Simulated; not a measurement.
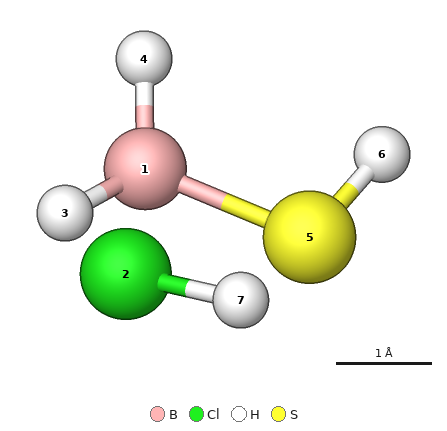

**Figure 1.** The input geometry (ball-and-stick view, seen at a tilt; atoms are numbered from 1 in the order of the input). Bond lengths as drawn: B–H 1.20 Å, B–S 1.93 Å, Cl–H 1.47 Å and H–S 1.35 Å.

Molecular dynamics of BH$_{4}$SCl (part 1 of 4)

- system: BH$_{4}$SCl
- method: RKS PBE0/def2-SVP

It belongs to a series of runs on one base structure; here: dynamics from the highest image of the converged band. Figures and captions count atoms from 1; the log counts them from 0 in places.

Input
```yaml
crystal:
  periodic: [false, false, false]
  atoms:
    - { symbol: B, position_ang: [0.11355, -0.371506, -0.032616] }
    - { symbol: Cl, position_ang: [-0.192592, 0.154848, 2.00391] }
    - { symbol: H, position_ang: [1.195587, 0.090528, -0.283176] }
    - { symbol: H, position_ang: [-0.880673, -0.017432, -0.608505] }
    - { symbol: S, position_ang: [0.255453, -2.262801, 0.30252] }
    - { symbol: H, position_ang: [-1.059746, -2.571629, 0.250613] }
    - { symbol: H, position_ang: [0.050622, -1.270906, 1.740654] }
basis:
  gaussian: { orbitals: def2-SVP }
hamiltonian:
  xc: pbe0
md:
  timestep: 0.5
  n_steps: 200
  ensemble: nve
  temperature: 300.0
  initial_velocities: maxwell_boltzmann
  seed: 9370
```

Launched with:
```bash
dft run input.yaml --threads 1 --pin off --max-ram 2048MiB --backend cpu --events-out ev --progress --plain --runs-dir out
```

Log
```
Engine: dft, x86_64-unknown-linux-gnu
Functional definition: PBE0
  parameter a = 0.25
  parameter kappa = 0.804
  parameter beta = 0.06672455060314922
  exchange = (1 - a)*pbe_x(kappa = kappa, mu = beta*pi^2/3) + a*exact_x
  correlation = pbe_c(beta = beta)
733 factors; integrals over basis functions are off by at most 3.6e-4 eV
mean field evaluation 1: about -24081.5167 eV, gradient 1.7e1 eV
mean field evaluation 2: about -24081.6684 eV, gradient 1.6e1 eV
mean field evaluation 4: about -24082.5782 eV, gradient 5.6e-1 eV
mean field evaluation 8: about -24082.6037 eV, gradient 3.3e-2 eV
mean field evaluation 16: about -24082.6037 eV, gradient 2.2e-5 eV
mean field -24082.60366328 eV, -885.0193608503 hartree, gradient 2.2e-5 eV, S^2 0.000000; 0 other end points of the search recorded, 0 dependent functions left out
the calculation of the forces begins
reference -24082.60368405 eV, -885.0193616136 hartree; 21, 21 occupied and 49, 49 virtual orbitals, 733 factors
md step     0: t =     0.00 fs  T =   300.0 K  F+E_penalty+E_count = -24082.60366328 eV  E_kin = 0.193890 eV  conserved = -24082.40977328 eV  (25 SCF iters)
these checks for a lower state are left out or cut short: starts, cluster_reference, orbital_swaps, neighbouring_geometries, increment
733 factors; integrals over basis functions are off by at most 3.7e-4 eV
mean field -24082.60142988 eV, -885.0192787745 hartree, gradient 5.7e-6 eV, S^2 0.000000; 0 other end points of the search recorded, 0 dependent functions left out
the calculation of the forces begins
reference -24082.60145064 eV, -885.0192795376 hartree; 21, 21 occupied and 49, 49 virtual orbitals, 733 factors
md step     1: t =     0.50 fs  T =   296.6 K  F+E_penalty+E_count = -24082.60142988 eV  E_kin = 0.191676 eV  conserved = -24082.40975400 eV  (29 SCF iters)
[... from here on the SCF iterations and repeated set-up lines of each step are left out, up to the last step ...]
md step     2: t =     1.00 fs  T =   286.8 K  F+E_penalty+E_count = -24082.59503198 eV  E_kin = 0.185330 eV  conserved = -24082.40970162 eV  (29 SCF iters)
md step     3: t =     1.50 fs  T =   271.8 K  F+E_penalty+E_count = -24082.58529985 eV  E_kin = 0.175671 eV  conserved = -24082.40962917 eV  (29 SCF iters)
md step     4: t =     2.00 fs  T =   253.5 K  F+E_penalty+E_count = -24082.57338984 eV  E_kin = 0.163838 eV  conserved = -24082.40955146 eV  (29 SCF iters)
md step     5: t =     2.50 fs  T =   233.7 K  F+E_penalty+E_count = -24082.56054498 eV  E_kin = 0.151062 eV  conserved = -24082.40948289 eV  (29 SCF iters)
md step     6: t =     3.00 fs  T =   214.2 K  F+E_penalty+E_count = -24082.54786791 eV  E_kin = 0.138434 eV  conserved = -24082.40943384 eV  (29 SCF iters)
md step     7: t =     3.50 fs  T =   196.1 K  F+E_penalty+E_count = -24082.53615288 eV  E_kin = 0.126743 eV  conserved = -24082.40940954 eV  (23 SCF iters)
md step     8: t =     4.00 fs  T =   180.1 K  F+E_penalty+E_count = -24082.52580022 eV  E_kin = 0.116390 eV  conserved = -24082.40940973 eV  (24 SCF iters)
md step     9: t =     4.50 fs  T =   166.2 K  F+E_penalty+E_count = -24082.51681884 eV  E_kin = 0.107389 eV  conserved = -24082.40942951 eV  (23 SCF iters)
md step    10: t =     5.00 fs  T =   153.9 K  F+E_penalty+E_count = -24082.50890479 eV  E_kin = 0.099444 eV  conserved = -24082.40946058 eV  (23 SCF iters)
md step    11: t =     5.50 fs  T =   142.5 K  F+E_penalty+E_count = -24082.50157505 eV  E_kin = 0.092082 eV  conserved = -24082.40949282 eV  (23 SCF iters)
md step    12: t =     6.00 fs  T =   131.2 K  F+E_penalty+E_count = -24082.49433188 eV  E_kin = 0.084816 eV  conserved = -24082.40951613 eV  (23 SCF iters)
md step    13: t =     6.50 fs  T =   119.6 K  F+E_penalty+E_count = -24082.48682828 eV  E_kin = 0.077307 eV  conserved = -24082.40952105 eV  (23 SCF iters)
md step    14: t =     7.00 fs  T =   107.5 K  F+E_penalty+E_count = -24082.47900735 eV  E_kin = 0.069504 eV  conserved = -24082.40950322 eV  (23 SCF iters)
md step    15: t =     7.50 fs  T =    95.5 K  F+E_penalty+E_count = -24082.47117071 eV  E_kin = 0.061706 eV  conserved = -24082.40946432 eV  (23 SCF iters)
md step    16: t =     8.00 fs  T =    84.4 K  F+E_penalty+E_count = -24082.46394565 eV  E_kin = 0.054532 eV  conserved = -24082.40941338 eV  (23 SCF iters)
md step    17: t =     8.50 fs  T =    75.5 K  F+E_penalty+E_count = -24082.45813519 eV  E_kin = 0.048769 eV  conserved = -24082.40936590 eV  (24 SCF iters)
md step    18: t =     9.00 fs  T =    69.8 K  F+E_penalty+E_count = -24082.45447558 eV  E_kin = 0.045137 eV  conserved = -24082.40933872 eV  (24 SCF iters)
md step    19: t =     9.50 fs  T =    68.1 K  F+E_penalty+E_count = -24082.45337553 eV  E_kin = 0.044032 eV  conserved = -24082.40934370 eV  (25 SCF iters)
md step    20: t =    10.00 fs  T =    70.2 K  F+E_penalty+E_count = -24082.45473509 eV  E_kin = 0.045353 eV  conserved = -24082.40938236 eV  (24 SCF iters)
md step    21: t =    10.50 fs  T =    75.0 K  F+E_penalty+E_count = -24082.45792516 eV  E_kin = 0.048481 eV  conserved = -24082.40944451 eV  (24 SCF iters)
md step    22: t =    11.00 fs  T =    81.1 K  F+E_penalty+E_count = -24082.46194708 eV  E_kin = 0.052436 eV  conserved = -24082.40951139 eV  (29 SCF iters)
md step    23: t =    11.50 fs  T =    86.9 K  F+E_penalty+E_count = -24082.46572114 eV  E_kin = 0.056158 eV  conserved = -24082.40956341 eV  (29 SCF iters)
md step    24: t =    12.00 fs  T =    91.0 K  F+E_penalty+E_count = -24082.46839828 eV  E_kin = 0.058813 eV  conserved = -24082.40958501 eV  (29 SCF iters)
md step    25: t =    12.50 fs  T =    92.9 K  F+E_penalty+E_count = -24082.46959923 eV  E_kin = 0.060028 eV  conserved = -24082.40957103 eV  (29 SCF iters)
md step    26: t =    13.00 fs  T =    92.8 K  F+E_penalty+E_count = -24082.46950707 eV  E_kin = 0.059982 eV  conserved = -24082.40952539 eV  (29 SCF iters)
md step    27: t =    13.50 fs  T =    91.8 K  F+E_penalty+E_count = -24082.46880746 eV  E_kin = 0.059347 eV  conserved = -24082.40946005 eV  (24 SCF iters)
md step    28: t =    14.00 fs  T =    91.5 K  F+E_penalty+E_count = -24082.46850294 eV  E_kin = 0.059112 eV  conserved = -24082.40939111 eV  (24 SCF iters)
md step    29: t =    14.50 fs  T =    93.3 K  F+E_penalty+E_count = -24082.46966005 eV  E_kin = 0.060325 eV  conserved = -24082.40933489 eV  (24 SCF iters)
md step    30: t =    15.00 fs  T =    98.8 K  F+E_penalty+E_count = -24082.47315319 eV  E_kin = 0.063849 eV  conserved = -24082.40930394 eV  (24 SCF iters)
md step    31: t =    15.50 fs  T =   108.6 K  F+E_penalty+E_count = -24082.47946455 eV  E_kin = 0.070160 eV  conserved = -24082.40930500 eV  (23 SCF iters)
md step    32: t =    16.00 fs  T =   122.6 K  F+E_penalty+E_count = -24082.48857822 eV  E_kin = 0.079241 eV  conserved = -24082.40933753 eV  (23 SCF iters)
md step    33: t =    16.50 fs  T =   140.2 K  F+E_penalty+E_count = -24082.49998608 eV  E_kin = 0.090591 eV  conserved = -24082.40939476 eV  (23 SCF iters)
md step    34: t =    17.00 fs  T =   159.9 K  F+E_penalty+E_count = -24082.51279447 eV  E_kin = 0.103329 eV  conserved = -24082.40946518 eV  (23 SCF iters)
md step    35: t =    17.50 fs  T =   180.1 K  F+E_penalty+E_count = -24082.52590536 eV  E_kin = 0.116370 eV  conserved = -24082.40953519 eV  (23 SCF iters)
md step    36: t =    18.00 fs  T =   199.0 K  F+E_penalty+E_count = -24082.53823345 eV  E_kin = 0.128642 eV  conserved = -24082.40959125 eV  (29 SCF iters)
md step    37: t =    18.50 fs  T =   215.5 K  F+E_penalty+E_count = -24082.54892100 eV  E_kin = 0.139299 eV  conserved = -24082.40962233 eV  (29 SCF iters)
md step    38: t =    19.00 fs  T =   228.8 K  F+E_penalty+E_count = -24082.55751205 eV  E_kin = 0.147890 eV  conserved = -24082.40962202 eV  (29 SCF iters)
md step    39: t =    19.50 fs  T =   239.0 K  F+E_penalty+E_count = -24082.56405079 eV  E_kin = 0.154460 eV  conserved = -24082.40959102 eV  (26 SCF iters)
md step    40: t =    20.00 fs  T =   246.8 K  F+E_penalty+E_count = -24082.56907016 eV  E_kin = 0.159533 eV  conserved = -24082.40953728 eV  (29 SCF iters)
md step    41: t =    20.50 fs  T =   253.7 K  F+E_penalty+E_count = -24082.57345697 eV  E_kin = 0.163980 eV  conserved = -24082.40947655 eV  (29 SCF iters)
md step    42: t =    21.00 fs  T =   261.1 K  F+E_penalty+E_count = -24082.57820224 eV  E_kin = 0.168773 eV  conserved = -24082.40942894 eV  (29 SCF iters)
md step    43: t =    21.50 fs  T =   270.3 K  F+E_penalty+E_count = -24082.58409204 eV  E_kin = 0.174679 eV  conserved = -24082.40941262 eV  (30 SCF iters)
md step    44: t =    22.00 fs  T =   281.6 K  F+E_penalty+E_count = -24082.59142972 eV  E_kin = 0.181992 eV  conserved = -24082.40943777 eV  (30 SCF iters)
md step    45: t =    22.50 fs  T =   294.6 K  F+E_penalty+E_count = -24082.59988426 eV  E_kin = 0.190381 eV  conserved = -24082.40950277 eV  (30 SCF iters)
md step    46: t =    23.00 fs  T =   307.8 K  F+E_penalty+E_count = -24082.60852200 eV  E_kin = 0.198927 eV  conserved = -24082.40959477 eV  (30 SCF iters)
md step    47: t =    23.50 fs  T =   319.2 K  F+E_penalty+E_count = -24082.61601177 eV  E_kin = 0.206318 eV  conserved = -24082.40969422 eV  (30 SCF iters)
md step    48: t =    24.00 fs  T =   326.7 K  F+E_penalty+E_count = -24082.62093374 eV  E_kin = 0.211152 eV  conserved = -24082.40978223 eV  (30 SCF iters)
md step    49: t =    24.50 fs  T =   328.4 K  F+E_penalty+E_count = -24082.62209143 eV  E_kin = 0.212249 eV  conserved = -24082.40984267 eV  (30 SCF iters)
md step    50: t =    25.00 fs  T =   323.2 K  F+E_penalty+E_count = -24082.61876418 eV  E_kin = 0.208897 eV  conserved = -24082.40986679 eV  (30 SCF iters)
md step    51: t =    25.50 fs  T =   311.0 K  F+E_penalty+E_count = -24082.61086333 eV  E_kin = 0.201015 eV  conserved = -24082.40984835 eV  (29 SCF iters)
md step    52: t =    26.00 fs  T =   292.8 K  F+E_penalty+E_count = -24082.59902460 eV  E_kin = 0.189242 eV  conserved = -24082.40978265 eV  (29 SCF iters)
md step    53: t =    26.50 fs  T =   270.8 K  F+E_penalty+E_count = -24082.58466370 eV  E_kin = 0.174998 eV  conserved = -24082.40966566 eV  (29 SCF iters)
md step    54: t =    27.00 fs  T =   248.3 K  F+E_penalty+E_count = -24082.57000115 eV  E_kin = 0.160503 eV  conserved = -24082.40949832 eV  (29 SCF iters)
md step    55: t =    27.50 fs  T =   230.1 K  F+E_penalty+E_count = -24082.55799479 eV  E_kin = 0.148700 eV  conserved = -24082.40929481 eV  (29 SCF iters)
md step    56: t =    28.00 fs  T =   221.2 K  F+E_penalty+E_count = -24082.55206442 eV  E_kin = 0.142973 eV  conserved = -24082.40909164 eV  (29 SCF iters)
md step    57: t =    28.50 fs  T =   226.8 K  F+E_penalty+E_count = -24082.55550211 eV  E_kin = 0.146557 eV  conserved = -24082.40894521 eV  (26 SCF iters)
md step    58: t =    29.00 fs  T =   250.2 K  F+E_penalty+E_count = -24082.57060910 eV  E_kin = 0.161694 eV  conserved = -24082.40891508 eV  (29 SCF iters)
md step    59: t =    29.50 fs  T =   292.1 K  F+E_penalty+E_count = -24082.59782133 eV  E_kin = 0.188786 eV  conserved = -24082.40903531 eV  (29 SCF iters)
md step    60: t =    30.00 fs  T =   349.6 K  F+E_penalty+E_count = -24082.63524247 eV  E_kin = 0.225952 eV  conserved = -24082.40929084 eV  (29 SCF iters)
md step    61: t =    30.50 fs  T =   416.7 K  F+E_penalty+E_count = -24082.67891176 eV  E_kin = 0.269294 eV  conserved = -24082.40961757 eV  (29 SCF iters)
md step    62: t =    31.00 fs  T =   485.6 K  F+E_penalty+E_count = -24082.72379155 eV  E_kin = 0.313864 eV  conserved = -24082.40992798 eV  (29 SCF iters)
md step    63: t =    31.50 fs  T =   549.2 K  F+E_penalty+E_count = -24082.76509226 eV  E_kin = 0.354944 eV  conserved = -24082.41014791 eV  (29 SCF iters)
md step    64: t =    32.00 fs  T =   602.1 K  F+E_penalty+E_count = -24082.79940793 eV  E_kin = 0.389168 eV  conserved = -24082.41024019 eV  (29 SCF iters)
md step    65: t =    32.50 fs  T =   642.2 K  F+E_penalty+E_count = -24082.82529533 eV  E_kin = 0.415086 eV  conserved = -24082.41020934 eV  (29 SCF iters)
md step    66: t =    33.00 fs  T =   670.2 K  F+E_penalty+E_count = -24082.84322004 eV  E_kin = 0.433129 eV  conserved = -24082.41009061 eV  (29 SCF iters)
md step    67: t =    33.50 fs  T =   688.7 K  F+E_penalty+E_count = -24082.85503503 eV  E_kin = 0.445105 eV  conserved = -24082.40993035 eV  (29 SCF iters)
md step    68: t =    34.00 fs  T =   701.7 K  F+E_penalty+E_count = -24082.86327351 eV  E_kin = 0.453503 eV  conserved = -24082.40977003 eV  (29 SCF iters)
md step    69: t =    34.50 fs  T =   713.1 K  F+E_penalty+E_count = -24082.87051059 eV  E_kin = 0.460875 eV  conserved = -24082.40963532 eV  (29 SCF iters)
md step    70: t =    35.00 fs  T =   726.3 K  F+E_penalty+E_count = -24082.87895507 eV  E_kin = 0.469421 eV  conserved = -24082.40953454 eV  (29 SCF iters)
md step    71: t =    35.50 fs  T =   744.0 K  F+E_penalty+E_count = -24082.89030096 eV  E_kin = 0.480836 eV  conserved = -24082.40946490 eV  (29 SCF iters)
md step    72: t =    36.00 fs  T =   768.0 K  F+E_penalty+E_count = -24082.90575785 eV  E_kin = 0.496338 eV  conserved = -24082.40941969 eV  (29 SCF iters)
md step    73: t =    36.50 fs  T =   799.5 K  F+E_penalty+E_count = -24082.92613698 eV  E_kin = 0.516739 eV  conserved = -24082.40939759 eV  (29 SCF iters)
md step    74: t =    37.00 fs  T =   839.3 K  F+E_penalty+E_count = -24082.95186940 eV  E_kin = 0.542464 eV  conserved = -24082.40940557 eV  (29 SCF iters)
md step    75: t =    37.50 fs  T =   887.3 K  F+E_penalty+E_count = -24082.98289812 eV  E_kin = 0.573439 eV  conserved = -24082.40945894 eV  (26 SCF iters)
md step    76: t =    38.00 fs  T =   942.1 K  F+E_penalty+E_count = -24083.01844967 eV  E_kin = 0.608873 eV  conserved = -24082.40957649 eV  (29 SCF iters)
md step    77: t =    38.50 fs  T =  1001.1 K  F+E_penalty+E_count = -24083.05676213 eV  E_kin = 0.646991 eV  conserved = -24082.40977104 eV  (29 SCF iters)
md step    78: t =    39.00 fs  T =  1059.7 K  F+E_penalty+E_count = -24083.09490762 eV  E_kin = 0.684869 eV  conserved = -24082.41003813 eV  (29 SCF iters)
md step    79: t =    39.50 fs  T =  1111.8 K  F+E_penalty+E_count = -24083.12888752 eV  E_kin = 0.718545 eV  conserved = -24082.41034268 eV  (29 SCF iters)
md step    80: t =    40.00 fs  T =  1150.5 K  F+E_penalty+E_count = -24083.15419103 eV  E_kin = 0.743579 eV  conserved = -24082.41061163 eV  (29 SCF iters)
md step    81: t =    40.50 fs  T =  1170.0 K  F+E_penalty+E_count = -24083.16691604 eV  E_kin = 0.756176 eV  conserved = -24082.41074048 eV  (29 SCF iters)
md step    82: t =    41.00 fs  T =  1167.7 K  F+E_penalty+E_count = -24083.16531602 eV  E_kin = 0.754685 eV  conserved = -24082.41063084 eV  (29 SCF iters)
md step    83: t =    41.50 fs  T =  1146.5 K  F+E_penalty+E_count = -24083.15121647 eV  E_kin = 0.740964 eV  conserved = -24082.41025220 eV  (29 SCF iters)
md step    84: t =    42.00 fs  T =  1115.1 K  F+E_penalty+E_count = -24083.13036748 eV  E_kin = 0.720660 eV  conserved = -24082.40970710 eV  (29 SCF iters)
md step    85: t =    42.50 fs  T =  1085.6 K  F+E_penalty+E_count = -24083.11086560 eV  E_kin = 0.701640 eV  conserved = -24082.40922519 eV  (29 SCF iters)
md step    86: t =    43.00 fs  T =  1068.8 K  F+E_penalty+E_count = -24083.09979552 eV  E_kin = 0.690746 eV  conserved = -24082.40904961 eV  (28 SCF iters)
md step    87: t =    43.50 fs  T =  1068.3 K  F+E_penalty+E_count = -24083.09974856 eV  E_kin = 0.690470 eV  conserved = -24082.40927813 eV  (29 SCF iters)
md step    88: t =    44.00 fs  T =  1079.5 K  F+E_penalty+E_count = -24083.10746388 eV  E_kin = 0.697681 eV  conserved = -24082.40978246 eV  (29 SCF iters)
md step    89: t =    44.50 fs  T =  1091.3 K  F+E_penalty+E_count = -24083.11560106 eV  E_kin = 0.705286 eV  conserved = -24082.41031506 eV  (29 SCF iters)
md step    90: t =    45.00 fs  T =  1091.9 K  F+E_penalty+E_count = -24083.11634308 eV  E_kin = 0.705684 eV  conserved = -24082.41065939 eV  (29 SCF iters)
md step    91: t =    45.50 fs  T =  1073.6 K  F+E_penalty+E_count = -24083.10458758 eV  E_kin = 0.693854 eV  conserved = -24082.41073331 eV  (29 SCF iters)
md step    92: t =    46.00 fs  T =  1034.6 K  F+E_penalty+E_count = -24083.07924171 eV  E_kin = 0.668662 eV  conserved = -24082.41057963 eV  (29 SCF iters)
md step    93: t =    46.50 fs  T =   978.5 K  F+E_penalty+E_count = -24083.04267392 eV  E_kin = 0.632375 eV  conserved = -24082.41029917 eV  (25 SCF iters)
md step    94: t =    47.00 fs  T =   911.7 K  F+E_penalty+E_count = -24082.99924991 eV  E_kin = 0.589261 eV  conserved = -24082.40998894 eV  (29 SCF iters)
md step    95: t =    47.50 fs  T =   842.0 K  F+E_penalty+E_count = -24082.95387054 eV  E_kin = 0.544159 eV  conserved = -24082.40971125 eV  (29 SCF iters)
md step    96: t =    48.00 fs  T =   776.0 K  F+E_penalty+E_count = -24082.91099054 eV  E_kin = 0.501498 eV  conserved = -24082.40949248 eV  (29 SCF iters)
md step    97: t =    48.50 fs  T =   719.2 K  F+E_penalty+E_count = -24082.87417407 eV  E_kin = 0.464833 eV  conserved = -24082.40934102 eV  (29 SCF iters)
md step    98: t =    49.00 fs  T =   675.8 K  F+E_penalty+E_count = -24082.84598010 eV  E_kin = 0.436739 eV  conserved = -24082.40924119 eV  (29 SCF iters)
md step    99: t =    49.50 fs  T =   648.1 K  F+E_penalty+E_count = -24082.82803305 eV  E_kin = 0.418839 eV  conserved = -24082.40919376 eV  (28 SCF iters)
md step   100: t =    50.00 fs  T =   637.2 K  F+E_penalty+E_count = -24082.82102639 eV  E_kin = 0.411816 eV  conserved = -24082.40921088 eV  (28 SCF iters)
md step   101: t =    50.50 fs  T =   642.6 K  F+E_penalty+E_count = -24082.82462587 eV  E_kin = 0.415326 eV  conserved = -24082.40930022 eV  (28 SCF iters)
md step   102: t =    51.00 fs  T =   662.0 K  F+E_penalty+E_count = -24082.83732510 eV  E_kin = 0.427851 eV  conserved = -24082.40947377 eV  (28 SCF iters)
md step   103: t =    51.50 fs  T =   690.9 K  F+E_penalty+E_count = -24082.85629318 eV  E_kin = 0.446559 eV  conserved = -24082.40973434 eV  (28 SCF iters)
md step   104: t =    52.00 fs  T =   723.1 K  F+E_penalty+E_count = -24082.87738417 eV  E_kin = 0.467322 eV  conserved = -24082.41006262 eV  (28 SCF iters)
md step   105: t =    52.50 fs  T =   750.6 K  F+E_penalty+E_count = -24082.89549637 eV  E_kin = 0.485092 eV  conserved = -24082.41040431 eV  (28 SCF iters)
md step   106: t =    53.00 fs  T =   765.6 K  F+E_penalty+E_count = -24082.90546713 eV  E_kin = 0.494803 eV  conserved = -24082.41066387 eV  (27 SCF iters)
md step   107: t =    53.50 fs  T =   762.6 K  F+E_penalty+E_count = -24082.90356299 eV  E_kin = 0.492842 eV  conserved = -24082.41072070 eV  (27 SCF iters)
md step   108: t =    54.00 fs  T =   740.8 K  F+E_penalty+E_count = -24082.88928543 eV  E_kin = 0.478807 eV  conserved = -24082.41047864 eV  (27 SCF iters)
```

Cost: the PBE0/def2-SVP dynamics run behind this (7 atoms in its input) took 2.6 min on one thread of AMD EPYC 9R45 (Zen 5), with a peak memory of 0.15 GiB. The host was shared with other jobs. The program was a development build.
